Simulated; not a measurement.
## HfNH4SCl3: molecular dynamics (part 1 of 5)

- system: HfNH4SCl3
- method: RKS PBE/def2-SVP

It belongs to a series of runs on one base structure; here: dynamics from the highest image of the converged band. Figures and captions count atoms from 1; the log counts them from 0 in places.

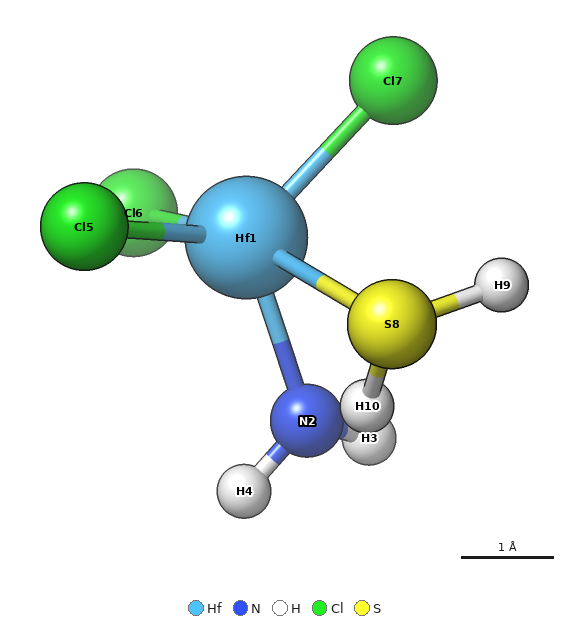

The input geometry (ball-and-stick view, seen at a tilt; atoms are numbered from 1 in the order of the input). Sticks mark near contacts.

Input file:
```yaml
crystal:
  periodic: [false, false, false]
  atoms:
    - { symbol: Hf, position_ang: [0.191534, -0.241296, 0.066748] }
    - { symbol: "N", position_ang: [0.095151, -0.12604, 2.200009] }
    - { symbol: H, position_ang: [-0.803576, -0.236262, 2.691386] }
    - { symbol: H, position_ang: [0.624006, 0.608691, 2.693036] }
    - { symbol: Cl, position_ang: [2.298398, 0.344958, -0.813342] }
    - { symbol: Cl, position_ang: [-0.985022, 1.769881, -0.361114] }
    - { symbol: Cl, position_ang: [-1.294557, -1.764983, -0.9655] }
    - { symbol: S, position_ang: [1.533232, -2.49083, 1.223346] }
    - { symbol: H, position_ang: [0.436103, -3.297218, 1.279193] }
    - { symbol: H, position_ang: [0.870432, -1.411902, 2.113335] }
basis:
  gaussian: { orbitals: def2-SVP }
hamiltonian:
  xc: pbe
md:
  timestep: 0.5
  n_steps: 200
  ensemble: nve
  temperature: 300.0
  initial_velocities: maxwell_boltzmann
  seed: 9450
```

Machine: 4 threads of Arm Neoverse V2, 24 GiB of memory available, shared host.

Command:
```bash
dft run input.yaml --threads 4 --pin off --max-ram 5120MiB --backend cpu --events-out ev --progress --plain --runs-dir out
```

What the program printed:
```
Engine: dft, aarch64-unknown-linux-gnu
Functional definition: PBE
  parameter kappa = 0.804
  parameter beta = 0.06672455060314922
  exchange = pbe_x(kappa = kappa, mu = beta*pi^2/3)
  correlation = pbe_c(beta = beta)
1508 factors; their error is unknown
mean field evaluation 1: about -51227.2513 eV, gradient 6.3e1 eV
mean field evaluation 2: about -51161.7384 eV, gradient 1.6e2 eV
mean field evaluation 4: about -51234.3787 eV, gradient 1.9e1 eV
mean field evaluation 8: about -51235.4329 eV, gradient 1.3e-1 eV
mean field evaluation 16: about -51235.3155 eV, gradient 3.0e-3 eV
mean field -51235.31548390 eV, -1882.8631154893 hartree, gradient 1.7e-5 eV, S^2 0.000000; 0 other end points of the search recorded, 0 dependent functions left out
the calculation of the forces begins
reference -51235.31556508 eV, -1882.8631184724 hartree; 45, 45 occupied and 93, 93 virtual orbitals, 1508 factors
md step     0: t =     0.00 fs  T =   300.0 K  F+E_penalty+E_count = -51235.31548390 eV  E_kin = 0.310224 eV  conserved = -51235.00525991 eV  (31 SCF iters)
these checks for a lower state are left out or cut short: starts, cluster_reference, orbital_swaps, neighbouring_geometries, increment
1508 factors; their error is unknown
mean field -51235.30526317 eV, -1882.8627398844 hartree, gradient 1.6e-5 eV, S^2 0.000000; 0 other end points of the search recorded, 0 dependent functions left out
the calculation of the forces begins
reference -51235.30534430 eV, -1882.8627428657 hartree; 45, 45 occupied and 93, 93 virtual orbitals, 1508 factors
md step     1: t =     0.50 fs  T =   290.4 K  F+E_penalty+E_count = -51235.30526317 eV  E_kin = 0.300301 eV  conserved = -51235.00496224 eV  (32 SCF iters)
[... from here on the SCF iterations and repeated set-up lines of each step are left out, up to the last step ...]
md step     2: t =     1.00 fs  T =   265.0 K  F+E_penalty+E_count = -51235.27852310 eV  E_kin = 0.274069 eV  conserved = -51235.00445370 eV  (32 SCF iters)
md step     3: t =     1.50 fs  T =   231.1 K  F+E_penalty+E_count = -51235.24286304 eV  E_kin = 0.238963 eV  conserved = -51235.00390028 eV  (32 SCF iters)
md step     4: t =     2.00 fs  T =   196.7 K  F+E_penalty+E_count = -51235.20679475 eV  E_kin = 0.203363 eV  conserved = -51235.00343203 eV  (32 SCF iters)
md step     5: t =     2.50 fs  T =   168.8 K  F+E_penalty+E_count = -51235.17764076 eV  E_kin = 0.174512 eV  conserved = -51235.00312906 eV  (32 SCF iters)
md step     6: t =     3.00 fs  T =   152.0 K  F+E_penalty+E_count = -51235.16019152 eV  E_kin = 0.157166 eV  conserved = -51235.00302515 eV  (32 SCF iters)
md step     7: t =     3.50 fs  T =   148.0 K  F+E_penalty+E_count = -51235.15610991 eV  E_kin = 0.152994 eV  conserved = -51235.00311546 eV  (31 SCF iters)
md step     8: t =     4.00 fs  T =   155.3 K  F+E_penalty+E_count = -51235.16398780 eV  E_kin = 0.160627 eV  conserved = -51235.00336110 eV  (32 SCF iters)
md step     9: t =     4.50 fs  T =   170.5 K  F+E_penalty+E_count = -51235.17997852 eV  E_kin = 0.176286 eV  conserved = -51235.00369257 eV  (32 SCF iters)
md step    10: t =     5.00 fs  T =   188.5 K  F+E_penalty+E_count = -51235.19892964 eV  E_kin = 0.194911 eV  conserved = -51235.00401873 eV  (32 SCF iters)
md step    11: t =     5.50 fs  T =   204.6 K  F+E_penalty+E_count = -51235.21584270 eV  E_kin = 0.211592 eV  conserved = -51235.00425068 eV  (32 SCF iters)
md step    12: t =     6.00 fs  T =   215.6 K  F+E_penalty+E_count = -51235.22726853 eV  E_kin = 0.222931 eV  conserved = -51235.00433771 eV  (32 SCF iters)
md step    13: t =     6.50 fs  T =   220.3 K  F+E_penalty+E_count = -51235.23206450 eV  E_kin = 0.227763 eV  conserved = -51235.00430145 eV  (31 SCF iters)
md step    14: t =     7.00 fs  T =   219.3 K  F+E_penalty+E_count = -51235.23104701 eV  E_kin = 0.226821 eV  conserved = -51235.00422631 eV  (31 SCF iters)
md step    15: t =     7.50 fs  T =   214.2 K  F+E_penalty+E_count = -51235.22571897 eV  E_kin = 0.221527 eV  conserved = -51235.00419231 eV  (32 SCF iters)
md step    16: t =     8.00 fs  T =   205.9 K  F+E_penalty+E_count = -51235.21707497 eV  E_kin = 0.212879 eV  conserved = -51235.00419592 eV  (32 SCF iters)
md step    17: t =     8.50 fs  T =   194.8 K  F+E_penalty+E_count = -51235.20559960 eV  E_kin = 0.201451 eV  conserved = -51235.00414846 eV  (32 SCF iters)
md step    18: t =     9.00 fs  T =   182.3 K  F+E_penalty+E_count = -51235.19246017 eV  E_kin = 0.188484 eV  conserved = -51235.00397588 eV  (32 SCF iters)
md step    19: t =     9.50 fs  T =   170.9 K  F+E_penalty+E_count = -51235.18049622 eV  E_kin = 0.176775 eV  conserved = -51235.00372077 eV  (51 SCF iters)
md step    20: t =    10.00 fs  T =   164.4 K  F+E_penalty+E_count = -51235.17358012 eV  E_kin = 0.170050 eV  conserved = -51235.00352994 eV  (32 SCF iters)
md step    21: t =    10.50 fs  T =   165.4 K  F+E_penalty+E_count = -51235.17451970 eV  E_kin = 0.170989 eV  conserved = -51235.00353086 eV  (32 SCF iters)
md step    22: t =    11.00 fs  T =   173.6 K  F+E_penalty+E_count = -51235.18322155 eV  E_kin = 0.179496 eV  conserved = -51235.00372591 eV  (32 SCF iters)
md step    23: t =    11.50 fs  T =   186.3 K  F+E_penalty+E_count = -51235.19663112 eV  E_kin = 0.192630 eV  conserved = -51235.00400102 eV  (32 SCF iters)
md step    24: t =    12.00 fs  T =   199.3 K  F+E_penalty+E_count = -51235.21035226 eV  E_kin = 0.206127 eV  conserved = -51235.00422556 eV  (32 SCF iters)
md step    25: t =    12.50 fs  T =   209.1 K  F+E_penalty+E_count = -51235.22057263 eV  E_kin = 0.216235 eV  conserved = -51235.00433723 eV  (32 SCF iters)
md step    26: t =    13.00 fs  T =   213.4 K  F+E_penalty+E_count = -51235.22506895 eV  E_kin = 0.220716 eV  conserved = -51235.00435257 eV  (32 SCF iters)
md step    27: t =    13.50 fs  T =   211.5 K  F+E_penalty+E_count = -51235.22307674 eV  E_kin = 0.218753 eV  conserved = -51235.00432368 eV  (31 SCF iters)
md step    28: t =    14.00 fs  T =   203.4 K  F+E_penalty+E_count = -51235.21461427 eV  E_kin = 0.210327 eV  conserved = -51235.00428702 eV  (32 SCF iters)
md step    29: t =    14.50 fs  T =   189.3 K  F+E_penalty+E_count = -51235.20000867 eV  E_kin = 0.195774 eV  conserved = -51235.00423436 eV  (32 SCF iters)
md step    30: t =    15.00 fs  T =   170.1 K  F+E_penalty+E_count = -51235.18005487 eV  E_kin = 0.175938 eV  conserved = -51235.00411692 eV  (32 SCF iters)
md step    31: t =    15.50 fs  T =   147.8 K  F+E_penalty+E_count = -51235.15673104 eV  E_kin = 0.152848 eV  conserved = -51235.00388296 eV  (32 SCF iters)
md step    32: t =    16.00 fs  T =   126.1 K  F+E_penalty+E_count = -51235.13389685 eV  E_kin = 0.130363 eV  conserved = -51235.00353384 eV  (32 SCF iters)
md step    33: t =    16.50 fs  T =   110.2 K  F+E_penalty+E_count = -51235.11714285 eV  E_kin = 0.113978 eV  conserved = -51235.00316492 eV  (32 SCF iters)
md step    34: t =    17.00 fs  T =   105.7 K  F+E_penalty+E_count = -51235.11224058 eV  E_kin = 0.109297 eV  conserved = -51235.00294333 eV  (32 SCF iters)
md step    35: t =    17.50 fs  T =   115.6 K  F+E_penalty+E_count = -51235.12258141 eV  E_kin = 0.119567 eV  conserved = -51235.00301446 eV  (32 SCF iters)
md step    36: t =    18.00 fs  T =   138.9 K  F+E_penalty+E_count = -51235.14700801 eV  E_kin = 0.143608 eV  conserved = -51235.00339987 eV  (32 SCF iters)
md step    37: t =    18.50 fs  T =   169.8 K  F+E_penalty+E_count = -51235.17952409 eV  E_kin = 0.175549 eV  conserved = -51235.00397525 eV  (32 SCF iters)
md step    38: t =    19.00 fs  T =   199.8 K  F+E_penalty+E_count = -51235.21120102 eV  E_kin = 0.206656 eV  conserved = -51235.00454520 eV  (32 SCF iters)
md step    39: t =    19.50 fs  T =   220.7 K  F+E_penalty+E_count = -51235.23320827 eV  E_kin = 0.228269 eV  conserved = -51235.00493881 eV  (32 SCF iters)
md step    40: t =    20.00 fs  T =   226.7 K  F+E_penalty+E_count = -51235.23952956 eV  E_kin = 0.234472 eV  conserved = -51235.00505721 eV  (31 SCF iters)
md step    41: t =    20.50 fs  T =   216.3 K  F+E_penalty+E_count = -51235.22858445 eV  E_kin = 0.223715 eV  conserved = -51235.00486963 eV  (32 SCF iters)
md step    42: t =    21.00 fs  T =   192.7 K  F+E_penalty+E_count = -51235.20371978 eV  E_kin = 0.199317 eV  conserved = -51235.00440268 eV  (32 SCF iters)
md step    43: t =    21.50 fs  T =   163.4 K  F+E_penalty+E_count = -51235.17268605 eV  E_kin = 0.168931 eV  conserved = -51235.00375487 eV  (32 SCF iters)
md step    44: t =    22.00 fs  T =   138.1 K  F+E_penalty+E_count = -51235.14594151 eV  E_kin = 0.142829 eV  conserved = -51235.00311285 eV  (32 SCF iters)
md step    45: t =    22.50 fs  T =   126.6 K  F+E_penalty+E_count = -51235.13364262 eV  E_kin = 0.130923 eV  conserved = -51235.00271964 eV  (32 SCF iters)
md step    46: t =    23.00 fs  T =   134.6 K  F+E_penalty+E_count = -51235.14190408 eV  E_kin = 0.139136 eV  conserved = -51235.00276810 eV  (32 SCF iters)
md step    47: t =    23.50 fs  T =   161.2 K  F+E_penalty+E_count = -51235.16993093 eV  E_kin = 0.166653 eV  conserved = -51235.00327775 eV  (32 SCF iters)
md step    48: t =    24.00 fs  T =   199.0 K  F+E_penalty+E_count = -51235.20979179 eV  E_kin = 0.205733 eV  conserved = -51235.00405878 eV  (32 SCF iters)
md step    49: t =    24.50 fs  T =   236.5 K  F+E_penalty+E_count = -51235.24932468 eV  E_kin = 0.244522 eV  conserved = -51235.00480258 eV  (32 SCF iters)
md step    50: t =    25.00 fs  T =   262.7 K  F+E_penalty+E_count = -51235.27684701 eV  E_kin = 0.271616 eV  conserved = -51235.00523059 eV  (31 SCF iters)
md step    51: t =    25.50 fs  T =   271.0 K  F+E_penalty+E_count = -51235.28545211 eV  E_kin = 0.280243 eV  conserved = -51235.00520907 eV  (51 SCF iters)
md step    52: t =    26.00 fs  T =   261.4 K  F+E_penalty+E_count = -51235.27511909 eV  E_kin = 0.270329 eV  conserved = -51235.00479041 eV  (31 SCF iters)
md step    53: t =    26.50 fs  T =   239.6 K  F+E_penalty+E_count = -51235.25196456 eV  E_kin = 0.247785 eV  conserved = -51235.00417934 eV  (32 SCF iters)
md step    54: t =    27.00 fs  T =   214.2 K  F+E_penalty+E_count = -51235.22513796 eV  E_kin = 0.221502 eV  conserved = -51235.00363616 eV  (32 SCF iters)
md step    55: t =    27.50 fs  T =   192.9 K  F+E_penalty+E_count = -51235.20286746 eV  E_kin = 0.199521 eV  conserved = -51235.00334649 eV  (31 SCF iters)
md step    56: t =    28.00 fs  T =   180.1 K  F+E_penalty+E_count = -51235.18961162 eV  E_kin = 0.186275 eV  conserved = -51235.00333629 eV  (32 SCF iters)
md step    57: t =    28.50 fs  T =   176.1 K  F+E_penalty+E_count = -51235.18558482 eV  E_kin = 0.182091 eV  conserved = -51235.00349342 eV  (32 SCF iters)
md step    58: t =    29.00 fs  T =   178.6 K  F+E_penalty+E_count = -51235.18838187 eV  E_kin = 0.184716 eV  conserved = -51235.00366558 eV  (32 SCF iters)
md step    59: t =    29.50 fs  T =   185.2 K  F+E_penalty+E_count = -51235.19526094 eV  E_kin = 0.191505 eV  conserved = -51235.00375586 eV  (32 SCF iters)
md step    60: t =    30.00 fs  T =   194.3 K  F+E_penalty+E_count = -51235.20466415 eV  E_kin = 0.200910 eV  conserved = -51235.00375422 eV  (32 SCF iters)
md step    61: t =    30.50 fs  T =   205.7 K  F+E_penalty+E_count = -51235.21644466 eV  E_kin = 0.212731 eV  conserved = -51235.00371369 eV  (32 SCF iters)
md step    62: t =    31.00 fs  T =   219.9 K  F+E_penalty+E_count = -51235.23110698 eV  E_kin = 0.227399 eV  conserved = -51235.00370776 eV  (32 SCF iters)
md step    63: t =    31.50 fs  T =   236.8 K  F+E_penalty+E_count = -51235.24869754 eV  E_kin = 0.244903 eV  conserved = -51235.00379452 eV  (32 SCF iters)
md step    64: t =    32.00 fs  T =   255.2 K  F+E_penalty+E_count = -51235.26791246 eV  E_kin = 0.263918 eV  conserved = -51235.00399435 eV  (32 SCF iters)
md step    65: t =    32.50 fs  T =   272.2 K  F+E_penalty+E_count = -51235.28578970 eV  E_kin = 0.281511 eV  conserved = -51235.00427850 eV  (31 SCF iters)
md step    66: t =    33.00 fs  T =   283.9 K  F+E_penalty+E_count = -51235.29817243 eV  E_kin = 0.293605 eV  conserved = -51235.00456726 eV  (32 SCF iters)
md step    67: t =    33.50 fs  T =   286.4 K  F+E_penalty+E_count = -51235.30095468 eV  E_kin = 0.296210 eV  conserved = -51235.00474428 eV  (31 SCF iters)
md step    68: t =    34.00 fs  T =   277.7 K  F+E_penalty+E_count = -51235.29185661 eV  E_kin = 0.287161 eV  conserved = -51235.00469538 eV  (32 SCF iters)
md step    69: t =    34.50 fs  T =   258.9 K  F+E_penalty+E_count = -51235.27211016 eV  E_kin = 0.267739 eV  conserved = -51235.00437128 eV  (32 SCF iters)
md step    70: t =    35.00 fs  T =   235.3 K  F+E_penalty+E_count = -51235.24712591 eV  E_kin = 0.243286 eV  conserved = -51235.00383976 eV  (32 SCF iters)
md step    71: t =    35.50 fs  T =   214.8 K  F+E_penalty+E_count = -51235.22536421 eV  E_kin = 0.222074 eV  conserved = -51235.00329051 eV  (32 SCF iters)
md step    72: t =    36.00 fs  T =   205.5 K  F+E_penalty+E_count = -51235.21541269 eV  E_kin = 0.212454 eV  conserved = -51235.00295855 eV  (32 SCF iters)
md step    73: t =    36.50 fs  T =   212.2 K  F+E_penalty+E_count = -51235.22241118 eV  E_kin = 0.219405 eV  conserved = -51235.00300628 eV  (32 SCF iters)
md step    74: t =    37.00 fs  T =   234.2 K  F+E_penalty+E_count = -51235.24557604 eV  E_kin = 0.242140 eV  conserved = -51235.00343594 eV  (32 SCF iters)
md step    75: t =    37.50 fs  T =   265.0 K  F+E_penalty+E_count = -51235.27814291 eV  E_kin = 0.274058 eV  conserved = -51235.00408527 eV  (32 SCF iters)
md step    76: t =    38.00 fs  T =   295.1 K  F+E_penalty+E_count = -51235.30981928 eV  E_kin = 0.305112 eV  conserved = -51235.00470718 eV  (32 SCF iters)
md step    77: t =    38.50 fs  T =   314.8 K  F+E_penalty+E_count = -51235.33057914 eV  E_kin = 0.325495 eV  conserved = -51235.00508443 eV  (32 SCF iters)
md step    78: t =    39.00 fs  T =   318.1 K  F+E_penalty+E_count = -51235.33407157 eV  E_kin = 0.328957 eV  conserved = -51235.00511413 eV  (32 SCF iters)
md step    79: t =    39.50 fs  T =   304.1 K  F+E_penalty+E_count = -51235.31933231 eV  E_kin = 0.314509 eV  conserved = -51235.00482342 eV  (32 SCF iters)
md step    80: t =    40.00 fs  T =   276.7 K  F+E_penalty+E_count = -51235.29049908 eV  E_kin = 0.286173 eV  conserved = -51235.00432628 eV  (32 SCF iters)
md step    81: t =    40.50 fs  T =   243.1 K  F+E_penalty+E_count = -51235.25511018 eV  E_kin = 0.251344 eV  conserved = -51235.00376662 eV  (31 SCF iters)
md step    82: t =    41.00 fs  T =   211.4 K  F+E_penalty+E_count = -51235.22185245 eV  E_kin = 0.218577 eV  conserved = -51235.00327558 eV  (31 SCF iters)
md step    83: t =    41.50 fs  T =   189.1 K  F+E_penalty+E_count = -51235.19844664 eV  E_kin = 0.195497 eV  conserved = -51235.00294997 eV  (32 SCF iters)
md step    84: t =    42.00 fs  T =   181.0 K  F+E_penalty+E_count = -51235.19004551 eV  E_kin = 0.187198 eV  conserved = -51235.00284734 eV  (51 SCF iters)
md step    85: t =    42.50 fs  T =   188.9 K  F+E_penalty+E_count = -51235.19828315 eV  E_kin = 0.195302 eV  conserved = -51235.00298151 eV  (32 SCF iters)
md step    86: t =    43.00 fs  T =   210.5 K  F+E_penalty+E_count = -51235.22103666 eV  E_kin = 0.217714 eV  conserved = -51235.00332268 eV  (32 SCF iters)
md step    87: t =    43.50 fs  T =   240.9 K  F+E_penalty+E_count = -51235.25292142 eV  E_kin = 0.249124 eV  conserved = -51235.00379761 eV  (32 SCF iters)
md step    88: t =    44.00 fs  T =   272.9 K  F+E_penalty+E_count = -51235.28650361 eV  E_kin = 0.282208 eV  conserved = -51235.00429533 eV  (31 SCF iters)
md step    89: t =    44.50 fs  T =   299.2 K  F+E_penalty+E_count = -51235.31408908 eV  E_kin = 0.309399 eV  conserved = -51235.00469010 eV  (31 SCF iters)
md step    90: t =    45.00 fs  T =   314.1 K  F+E_penalty+E_count = -51235.32970725 eV  E_kin = 0.324826 eV  conserved = -51235.00488135 eV  (32 SCF iters)
md step    91: t =    45.50 fs  T =   315.1 K  F+E_penalty+E_count = -51235.33066318 eV  E_kin = 0.325826 eV  conserved = -51235.00483669 eV  (31 SCF iters)
md step    92: t =    46.00 fs  T =   303.1 K  F+E_penalty+E_count = -51235.31801465 eV  E_kin = 0.313409 eV  conserved = -51235.00460543 eV  (31 SCF iters)
md step    93: t =    46.50 fs  T =   281.9 K  F+E_penalty+E_count = -51235.29578741 eV  E_kin = 0.291505 eV  conserved = -51235.00428212 eV  (32 SCF iters)
md step    94: t =    47.00 fs  T =   256.8 K  F+E_penalty+E_count = -51235.26948452 eV  E_kin = 0.265538 eV  conserved = -51235.00394641 eV  (32 SCF iters)
md step    95: t =    47.50 fs  T =   233.2 K  F+E_penalty+E_count = -51235.24476995 eV  E_kin = 0.241127 eV  conserved = -51235.00364246 eV  (32 SCF iters)
md step    96: t =    48.00 fs  T =   215.9 K  F+E_penalty+E_count = -51235.22664446 eV  E_kin = 0.223228 eV  conserved = -51235.00341664 eV  (32 SCF iters)
md step    97: t =    48.50 fs  T =   208.2 K  F+E_penalty+E_count = -51235.21865727 eV  E_kin = 0.215316 eV  conserved = -51235.00334118 eV  (32 SCF iters)
md step    98: t =    49.00 fs  T =   211.2 K  F+E_penalty+E_count = -51235.22186813 eV  E_kin = 0.218402 eV  conserved = -51235.00346634 eV  (32 SCF iters)
md step    99: t =    49.50 fs  T =   222.9 K  F+E_penalty+E_count = -51235.23420320 eV  E_kin = 0.230451 eV  conserved = -51235.00375238 eV  (31 SCF iters)
md step   100: t =    50.00 fs  T =   238.9 K  F+E_penalty+E_count = -51235.25110197 eV  E_kin = 0.247028 eV  conserved = -51235.00407421 eV  (32 SCF iters)
md step   101: t =    50.50 fs  T =   254.4 K  F+E_penalty+E_count = -51235.26737103 eV  E_kin = 0.263068 eV  conserved = -51235.00430340 eV  (32 SCF iters)
md step   102: t =    51.00 fs  T =   265.7 K  F+E_penalty+E_count = -51235.27910534 eV  E_kin = 0.274722 eV  conserved = -51235.00438361 eV  (32 SCF iters)
md step   103: t =    51.50 fs  T =   271.0 K  F+E_penalty+E_count = -51235.28458520 eV  E_kin = 0.280243 eV  conserved = -51235.00434226 eV  (32 SCF iters)
md step   104: t =    52.00 fs  T =   270.5 K  F+E_penalty+E_count = -51235.28394841 eV  E_kin = 0.279699 eV  conserved = -51235.00424940 eV  (32 SCF iters)
md step   105: t =    52.50 fs  T =   265.0 K  F+E_penalty+E_count = -51235.27821550 eV  E_kin = 0.274051 eV  conserved = -51235.00416485 eV  (32 SCF iters)
md step   106: t =    53.00 fs  T =   255.6 K  F+E_penalty+E_count = -51235.26843257 eV  E_kin = 0.264326 eV  conserved = -51235.00410630 eV  (32 SCF iters)
md step   107: t =    53.50 fs  T =   243.1 K  F+E_penalty+E_count = -51235.25542655 eV  E_kin = 0.251383 eV  conserved = -51235.00404377 eV  (31 SCF iters)
md step   108: t =    54.00 fs  T =   228.6 K  F+E_penalty+E_count = -51235.24025961 eV  E_kin = 0.236340 eV  conserved = -51235.00391979 eV  (31 SCF iters)
md step   109: t =    54.50 fs  T =   214.1 K  F+E_penalty+E_count = -51235.22506106 eV  E_kin = 0.221369 eV  conserved = -51235.00369199 eV  (31 SCF iters)
md step   110: t =    55.00 fs  T =   203.3 K  F+E_penalty+E_count = -51235.21357697 eV  E_kin = 0.210192 eV  conserved = -51235.00338483 eV  (32 SCF iters)
```
